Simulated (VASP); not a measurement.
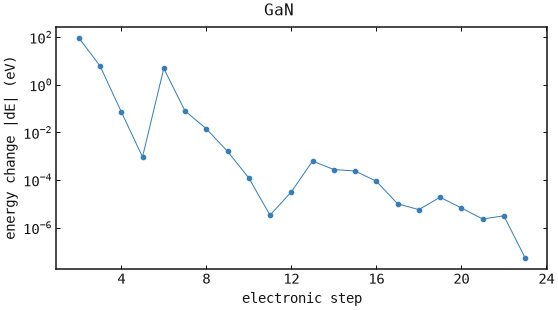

The plot shows the electronic steps of a calculation: energy change |dE|.

GaN (2 atoms in the cell), run with VASP.

INCAR
```
ENCUT = 520.000000
SIGMA = 0.020000
EDIFF = 1.00e-07
PREC = Accurate
IBRION = -1
ISIF = 2
ISMEAR = -1
NBANDS = 16
NELM = 120
NSW = 0
LASPH = .TRUE.
LCHARG = .FALSE.
LWAVE = .FALSE.
LREAL = .FALSE.
METAGGA = RSCAN
```

KPOINTS
```
KPOINTS created by Atomic Simulation Environment
0
Gamma
10 10 10
0 0 0
```

POSCAR
```
Ga N
 1.0000000000000000
     0.0000000000000000    2.2489525411000000    2.2939315918999998
     2.2489525411000000    0.0000000000000000    2.2939315918999998
     2.2489525411000000    2.2489525411000000    0.0000000000000000
 Ga  N
   1   1
Cartesian
  0.0000000000000000  0.0000000000000000  0.0000000000000000
  1.1244762705500000  1.1244762705500000  1.1469657959500001
```

> Did the calculation converge?

It converged, after 23 steps. The energy change falls unevenly and jumps up by a factor of two or more 4 times on the way down, most sharply at step 6 (by about 4 orders of magnitude). The jump at step 6 comes where the charge density, held fixed for the first 5 steps, starts to be updated.

Run time: the VASP run behind this (2 atoms in its input) took 2 min of wall time on one MPI rank of Intel Xeon Platinum 8488C. Command: `mpirun -np 1 vasp_std`. The host was shared, so the time is rough.
